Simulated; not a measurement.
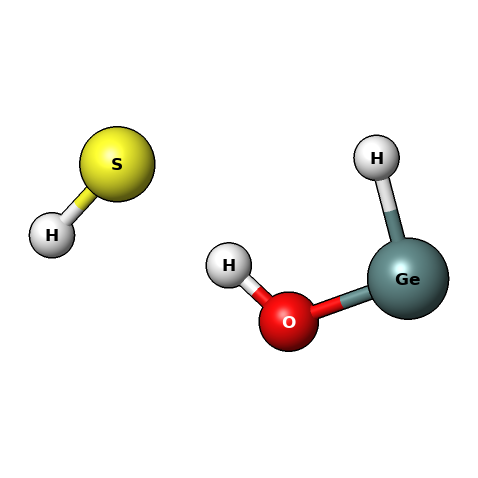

Source: calculation with the program.

Rendered structure (ball-and-stick style). Every bond is drawn as one stick, whatever its order.

State: charge −1, singlet.

What is the molecular formula?

GeH₃OS⁻, 6 atoms: 1 germanium, 3 hydrogen, 1 oxygen and 1 sulfur. Judged by distances it falls into 2 fragments: GeH2O, HS.

How many bonds of each kind are drawn?

1 Ge–O, 1 O–H, 1 Ge–H, 1 S–H. Sticks follow a distance rule.

Give the symmetry (Schoenflies symbol).

Cs.

How many atoms are distinct by symmetry?

6: 1 O, 1 S, 1 Ge, 1 H, 1 H, 1 H.

Time and hardware: the run behind this (6 atoms in its input) took 81 s of wall time on 2 threads of Arm Neoverse V2. The host was shared, and the program was a development build.
